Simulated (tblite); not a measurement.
# Geometry relaxation, with input and output: C$_{2}$H$_{6}$OSi (part 3 of 3)

Continued. System: C$_{2}$H$_{6}$OSi. Method: GFN1-xTB, R-SCC (tblite 0.8.0). The geometry comes from this level: GFN2-xTB.

Geometry of the input (Å):
```
C  -0.7511  1.0517  -0.6924
C  -0.1062  -0.3087  -0.6532
O  -0.1229  -1.0568  -1.6044
Si 0.7707  -0.8637  0.9707
H  0.0029  1.8056  -0.4753
H  -1.2033  1.2465  -1.6627
H  -1.5089  1.1041  0.0870
H  0.1164  -2.0870  1.4244
H  0.6285  0.2085  1.9576
H  2.1738  -1.1003  0.6482
```

## Trajectory as extended XYZ, continued
```
10
Properties=species:S:1:pos:R:3:forces:R:3 step=44 energy=-381.02439
C    -0.8661    1.1810   -0.8331   -0.0012   0.0015  -0.0029
C    -0.1200    0.0071   -0.3038   -0.0023  -0.0020  -0.0048
O     0.0802   -0.9964   -1.0244    0.0025   0.0042   0.0044
Si    0.8283   -0.9708    0.9973    0.0027  -0.0026   0.0029
H    -0.2273    2.0621   -0.7681    0.0009   0.0007   0.0002
H    -1.1773    1.0196   -1.8651   -0.0004  -0.0004   0.0025
H    -1.7372    1.3598   -0.2024    0.0003  -0.0024   0.0008
H     0.0707   -2.1752    1.2402   -0.0020   0.0020  -0.0004
H     0.9972   -0.3035    2.2980   -0.0002  -0.0001  -0.0027
H     2.1515   -1.1837    0.4612   -0.0002  -0.0008   0.0000
10
Properties=species:S:1:pos:R:3:forces:R:3 step=45 energy=-381.02439
C    -0.8661    1.1809   -0.8331   -0.0016   0.0007  -0.0030
C    -0.1200    0.0069   -0.3039   -0.0013  -0.0007  -0.0054
O     0.0807   -0.9964   -1.0246    0.0016   0.0048   0.0046
Si    0.8283   -0.9707    0.9973    0.0026  -0.0030   0.0034
H    -0.2275    2.0620   -0.7679    0.0022   0.0007  -0.0004
H    -1.1775    1.0196   -1.8650    0.0001  -0.0005   0.0022
H    -1.7370    1.3597   -0.2022   -0.0017  -0.0025   0.0019
H     0.0702   -2.1748    1.2402   -0.0009   0.0021  -0.0004
H     0.9973   -0.3034    2.2980   -0.0004  -0.0004  -0.0032
H     2.1515   -1.1838    0.4612   -0.0007  -0.0011   0.0004
10
Properties=species:S:1:pos:R:3:forces:R:3 step=46 energy=-381.02439
C    -0.8661    1.1808   -0.8331   -0.0014  -0.0003  -0.0016
C    -0.1200    0.0068   -0.3041    0.0006   0.0011  -0.0034
O     0.0813   -0.9963   -1.0249    0.0007   0.0041   0.0031
Si    0.8283   -0.9707    0.9974    0.0015  -0.0021   0.0024
H    -0.2276    2.0620   -0.7677    0.0027   0.0003  -0.0013
H    -1.1777    1.0196   -1.8650    0.0003  -0.0001   0.0012
H    -1.7369    1.3595   -0.2020   -0.0031  -0.0024   0.0021
H     0.0696   -2.1744    1.2402   -0.0002   0.0014  -0.0002
H     0.9975   -0.3034    2.2980   -0.0006  -0.0003  -0.0028
H     2.1515   -1.1839    0.4612   -0.0005  -0.0017   0.0007
10
Properties=species:S:1:pos:R:3:forces:R:3 step=47 energy=-381.02439
C    -0.8662    1.1808   -0.8331   -0.0007  -0.0008   0.0004
C    -0.1199    0.0068   -0.3042    0.0022   0.0023  -0.0002
O     0.0817   -0.9962   -1.0249    0.0001   0.0025   0.0007
Si    0.8284   -0.9707    0.9974    0.0001  -0.0005   0.0005
H    -0.2276    2.0620   -0.7677    0.0020  -0.0004  -0.0020
H    -1.1778    1.0195   -1.8649    0.0001   0.0005   0.0003
H    -1.7368    1.3593   -0.2019   -0.0032  -0.0021   0.0013
H     0.0692   -2.1741    1.2401   -0.0002   0.0004   0.0001
H     0.9976   -0.3034    2.2979   -0.0005   0.0002  -0.0018
H     2.1515   -1.1839    0.4612    0.0002  -0.0021   0.0007
10
Properties=species:S:1:pos:R:3:forces:R:3 step=48 energy=-381.02439
C    -0.8662    1.1808   -0.8332   -0.0003  -0.0006   0.0018
C    -0.1199    0.0068   -0.3042    0.0029   0.0027   0.0021
O     0.0819   -0.9962   -1.0249   -0.0001   0.0013  -0.0010
Si    0.8284   -0.9707    0.9974   -0.0007   0.0007  -0.0010
H    -0.2276    2.0619   -0.7676    0.0008  -0.0010  -0.0023
H    -1.1779    1.0195   -1.8649   -0.0002   0.0008  -0.0001
H    -1.7368    1.3592   -0.2018   -0.0024  -0.0018   0.0003
H     0.0690   -2.1739    1.2401   -0.0005  -0.0004   0.0003
H     0.9977   -0.3034    2.2979   -0.0004   0.0006  -0.0008
H     2.1514   -1.1840    0.4612    0.0008  -0.0023   0.0005
10
Properties=species:S:1:pos:R:3:forces:R:3 step=49 energy=-381.02439
C    -0.8663    1.1808   -0.8332    0.0001  -0.0001   0.0028
C    -0.1198    0.0069   -0.3042    0.0031   0.0025   0.0036
O     0.0821   -0.9961   -1.0249   -0.0001   0.0002  -0.0023
Si    0.8284   -0.9707    0.9974   -0.0009   0.0014  -0.0021
H    -0.2275    2.0619   -0.7677   -0.0007  -0.0013  -0.0022
H    -1.1779    1.0195   -1.8649   -0.0004   0.0008  -0.0001
H    -1.7369    1.3590   -0.2017   -0.0011  -0.0012  -0.0008
H     0.0688   -2.1738    1.2401   -0.0008  -0.0010   0.0005
H     0.9978   -0.3034    2.2978   -0.0003   0.0011   0.0002
H     2.1514   -1.1841    0.4612    0.0011  -0.0024   0.0004
10
Properties=species:S:1:pos:R:3:forces:R:3 step=50 energy=-381.02440
C    -0.8664    1.1807   -0.8332    0.0003   0.0007   0.0031
C    -0.1197    0.0070   -0.3042    0.0026   0.0019   0.0041
O     0.0824   -0.9959   -1.0249   -0.0001  -0.0006  -0.0032
Si    0.8284   -0.9707    0.9974   -0.0006   0.0014  -0.0026
H    -0.2275    2.0618   -0.7678   -0.0024  -0.0011  -0.0017
H    -1.1781    1.0195   -1.8649   -0.0004   0.0003   0.0001
H    -1.7370    1.3587   -0.2015    0.0006  -0.0004  -0.0017
H     0.0685   -2.1736    1.2401   -0.0008  -0.0013   0.0005
H     0.9979   -0.3034    2.2977   -0.0003   0.0014   0.0010
H     2.1514   -1.1844    0.4613    0.0010  -0.0024   0.0005
10
Properties=species:S:1:pos:R:3:forces:R:3 step=51 energy=-381.02440
C    -0.8665    1.1807   -0.8331    0.0002   0.0013   0.0022
C    -0.1195    0.0072   -0.3043    0.0014   0.0011   0.0028
O     0.0828   -0.9957   -1.0250    0.0000  -0.0008  -0.0032
Si    0.8284   -0.9707    0.9973    0.0003   0.0005  -0.0021
H    -0.2275    2.0618   -0.7679   -0.0033  -0.0002  -0.0008
H    -1.1782    1.0196   -1.8649   -0.0001  -0.0007   0.0006
H    -1.7371    1.3585   -0.2014    0.0017   0.0005  -0.0018
H     0.0682   -2.1733    1.2401   -0.0003  -0.0008   0.0003
H     0.9980   -0.3034    2.2977   -0.0004   0.0015   0.0012
H     2.1515   -1.1847    0.4614    0.0005  -0.0023   0.0007
10
Properties=species:S:1:pos:R:3:forces:R:3 step=52 energy=-381.02440
C    -0.8665    1.1806   -0.8330    0.0000   0.0013   0.0006
C    -0.1193    0.0073   -0.3043    0.0002   0.0005   0.0007
O     0.0832   -0.9955   -1.0251    0.0000  -0.0002  -0.0022
Si    0.8284   -0.9707    0.9973    0.0010  -0.0007  -0.0008
H    -0.2276    2.0617   -0.7680   -0.0030   0.0010   0.0001
H    -1.1784    1.0197   -1.8648    0.0003  -0.0018   0.0008
H    -1.7371    1.3583   -0.2014    0.0016   0.0010  -0.0009
H     0.0678   -2.1732    1.2402    0.0006   0.0000   0.0001
H     0.9981   -0.3033    2.2976   -0.0005   0.0010   0.0006
H     2.1515   -1.1849    0.4615   -0.0002  -0.0023   0.0010
10
Properties=species:S:1:pos:R:3:forces:R:3 step=53 energy=-381.02440
C    -0.8665    1.1806   -0.8330   -0.0001   0.0008  -0.0006
C    -0.1192    0.0073   -0.3043   -0.0004   0.0002  -0.0010
O     0.0833   -0.9954   -1.0252    0.0000   0.0005  -0.0012
Si    0.8284   -0.9707    0.9973    0.0011  -0.0012   0.0003
H    -0.2277    2.0617   -0.7680   -0.0021   0.0020   0.0006
H    -1.1785    1.0197   -1.8647    0.0005  -0.0024   0.0007
H    -1.7371    1.3582   -0.2014    0.0009   0.0011   0.0002
H     0.0676   -2.1731    1.2402    0.0012   0.0007   0.0000
H     0.9981   -0.3032    2.2976   -0.0005   0.0004  -0.0003
H     2.1515   -1.1851    0.4615   -0.0005  -0.0022   0.0013
10
Properties=species:S:1:pos:R:3:forces:R:3 step=54 energy=-381.02440
C    -0.8665    1.1806   -0.8329   -0.0001   0.0001  -0.0015
C    -0.1191    0.0073   -0.3043   -0.0007  -0.0001  -0.0022
O     0.0835   -0.9954   -1.0253   -0.0001   0.0012  -0.0002
Si    0.8285   -0.9707    0.9973    0.0008  -0.0011   0.0012
H    -0.2279    2.0617   -0.7681   -0.0010   0.0028   0.0009
H    -1.1785    1.0197   -1.8647    0.0006  -0.0027   0.0003
H    -1.7371    1.3582   -0.2014    0.0000   0.0010   0.0013
H     0.0674   -2.1730    1.2401    0.0016   0.0011   0.0000
H     0.9981   -0.3031    2.2977   -0.0006  -0.0002  -0.0012
H     2.1516   -1.1853    0.4615   -0.0005  -0.0022   0.0014
10
Properties=species:S:1:pos:R:3:forces:R:3 step=55 energy=-381.02440
C    -0.8665    1.1806   -0.8329    0.0001  -0.0008  -0.0021
C    -0.1190    0.0073   -0.3043   -0.0008  -0.0006  -0.0030
O     0.0838   -0.9952   -1.0254   -0.0001   0.0019   0.0010
Si    0.8286   -0.9707    0.9973   -0.0001  -0.0002   0.0018
H    -0.2281    2.0619   -0.7682    0.0001   0.0035   0.0011
H    -1.1786    1.0196   -1.8646    0.0004  -0.0027  -0.0002
H    -1.7372    1.3581   -0.2013   -0.0009   0.0008   0.0023
H     0.0672   -2.1729    1.2401    0.0018   0.0012   0.0001
H     0.9982   -0.3030    2.2977   -0.0005  -0.0010  -0.0023
H     2.1516   -1.1857    0.4616   -0.0002  -0.0021   0.0013
10
Properties=species:S:1:pos:R:3:forces:R:3 step=56 energy=-381.02440
C    -0.8666    1.1806   -0.8328    0.0005  -0.0017  -0.0022
C    -0.1187    0.0075   -0.3043   -0.0005  -0.0013  -0.0031
O     0.0842   -0.9949   -1.0256   -0.0001   0.0024   0.0021
Si    0.8287   -0.9708    0.9973   -0.0015   0.0016   0.0020
H    -0.2284    2.0621   -0.7683    0.0011   0.0039   0.0012
H    -1.1787    1.0193   -1.8645    0.0001  -0.0023  -0.0010
H    -1.7372    1.3580   -0.2013   -0.0016   0.0005   0.0029
H     0.0669   -2.1726    1.2401    0.0017   0.0008   0.0002
H     0.9982   -0.3029    2.2977   -0.0003  -0.0019  -0.0032
H     2.1516   -1.1863    0.4617    0.0005  -0.0019   0.0012
10
Properties=species:S:1:pos:R:3:forces:R:3 step=57 energy=-381.02440
C    -0.8667    1.1806   -0.8328    0.0010  -0.0022  -0.0014
C    -0.1184    0.0077   -0.3043    0.0001  -0.0020  -0.0022
O     0.0848   -0.9945   -1.0258   -0.0001   0.0024   0.0027
Si    0.8288   -0.9709    0.9973   -0.0028   0.0037   0.0014
H    -0.2289    2.0624   -0.7684    0.0013   0.0034   0.0009
H    -1.1788    1.0190   -1.8643   -0.0003  -0.0014  -0.0017
H    -1.7373    1.3579   -0.2011   -0.0015   0.0001   0.0027
H     0.0665   -2.1723    1.2400    0.0010  -0.0002   0.0004
H     0.9984   -0.3027    2.2976    0.0000  -0.0023  -0.0035
H     2.1517   -1.1872    0.4619    0.0013  -0.0014   0.0008
10
Properties=species:S:1:pos:R:3:forces:R:3 step=58 energy=-381.02441
C    -0.8668    1.1807   -0.8328    0.0012  -0.0017  -0.0002
C    -0.1181    0.0080   -0.3044    0.0006  -0.0020  -0.0007
O     0.0853   -0.9941   -1.0260   -0.0001   0.0015   0.0021
Si    0.8289   -0.9709    0.9972   -0.0029   0.0043   0.0003
H    -0.2293    2.0627   -0.7686    0.0006   0.0021   0.0004
H    -1.1790    1.0187   -1.8642   -0.0006  -0.0003  -0.0017
H    -1.7373    1.3577   -0.2009   -0.0006  -0.0002   0.0015
H     0.0662   -2.1720    1.2401    0.0001  -0.0011   0.0004
H     0.9985   -0.3027    2.2974    0.0003  -0.0018  -0.0024
H     2.1517   -1.1881    0.4622    0.0015  -0.0008   0.0004
10
Properties=species:S:1:pos:R:3:forces:R:3 step=59 energy=-381.02441
C    -0.8669    1.1807   -0.8328    0.0009  -0.0006   0.0006
C    -0.1180    0.0081   -0.3045    0.0008  -0.0012   0.0004
O     0.0856   -0.9939   -1.0260   -0.0002   0.0004   0.0009
Si    0.8289   -0.9708    0.9972   -0.0018   0.0030  -0.0005
H    -0.2295    2.0628   -0.7686   -0.0004   0.0007  -0.0001
H    -1.1791    1.0186   -1.8643   -0.0005   0.0003  -0.0010
H    -1.7374    1.3576   -0.2008    0.0005  -0.0004   0.0002
H     0.0661   -2.1718    1.2401   -0.0006  -0.0014   0.0003
H     0.9985   -0.3027    2.2973    0.0004  -0.0007  -0.0009
H     2.1518   -1.1886    0.4624    0.0009  -0.0001   0.0001
10
Properties=species:S:1:pos:R:3:forces:R:3 step=60 energy=-381.02441
C    -0.8669    1.1807   -0.8328    0.0004   0.0001   0.0005
C    -0.1180    0.0082   -0.3045    0.0005  -0.0004   0.0004
O     0.0857   -0.9939   -1.0260   -0.0003  -0.0001   0.0001
Si    0.8288   -0.9707    0.9971   -0.0006   0.0012  -0.0004
H    -0.2295    2.0629   -0.7686   -0.0007   0.0002  -0.0002
H    -1.1792    1.0186   -1.8643   -0.0002   0.0003  -0.0003
H    -1.7374    1.3576   -0.2007    0.0007  -0.0004  -0.0002
H     0.0661   -2.1718    1.2402   -0.0005  -0.0009   0.0000
H     0.9985   -0.3028    2.2972    0.0004   0.0000   0.0000
H     2.1518   -1.1887    0.4625    0.0003   0.0001   0.0001
```

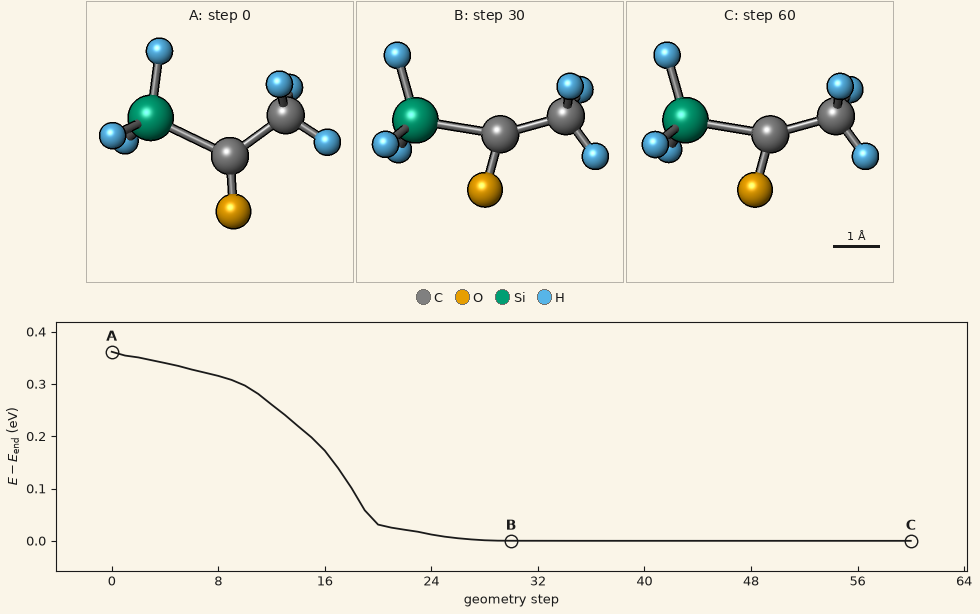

Figure 1. Frames of the relaxation (ball-and-stick view, seen at a tilt) above the curves, on which the letters mark them (steps are counted from 0).

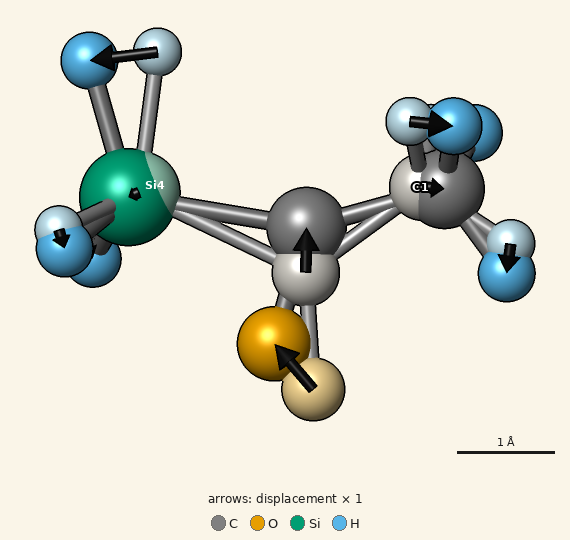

Figure 2. Start (faint) and end (solid) with the displacements as black arrows, at true length (ball-and-stick view, seen at a tilt). The two geometries are laid on each other by the best rigid fit. The energy falls by 0.362 eV in 60 geometry steps. The largest force component goes from 0.88 to 0.0012 eV/Å. The largest move after the best rigid fit is that of H9, 0.71 Å. By element the largest moves are H 0.71 Å, O 0.62 Å, C 0.47 Å, Si 0.12 Å. Distances before and after: C2–Si4 1.927 → 1.884 Å, C2–O3 1.210 → 1.251 Å, C1–C2 1.506 → 1.488 Å, Si4–H10 1.459 → 1.443 Å. Among the angles that change: C1–C2–Si4 118.5° → 155.2°, O3–C2–Si4 119.4° → 84.3°, C2–Si4–H9 108.2° → 115.6°. (Atoms are counted from 1 in the order of the input.)

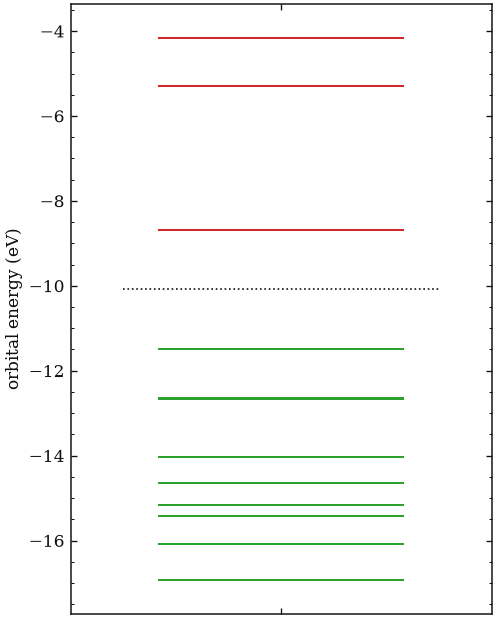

Figure 3. Orbital energies near the frontier; the dotted line parts filled from empty levels, and levels within 0.02 eV of each other stand side by side. Highest filled −11.48 eV, lowest empty −8.68 eV, 2.80 eV apart.

## Results in brief

```json
{"quantity": "outcome", "value": "converged"}
{"quantity": "total energy", "value": "−14.002389 hartree"}
{"quantity": "basis functions", "value": "33"}
{"quantity": "largest force", "value": "0.001 eV/Å"}
{"quantity": "HOMO", "value": "−11.48 eV"}
{"quantity": "LUMO", "value": "−8.68 eV"}
{"quantity": "dipole moment", "value": "3.15 D"}
{"quantity": "hardware", "value": "1 thread of Intel Xeon @ 2.50GHz (Skylake/Cascade Lake), 189 GiB of memory available, shared host"}
{"quantity": "wall time", "value": "3.6 s"}
{"quantity": "peak memory", "value": "0.085 GiB"}
```

## Notes

Also noted for this run: bonds changed in the optimisation.
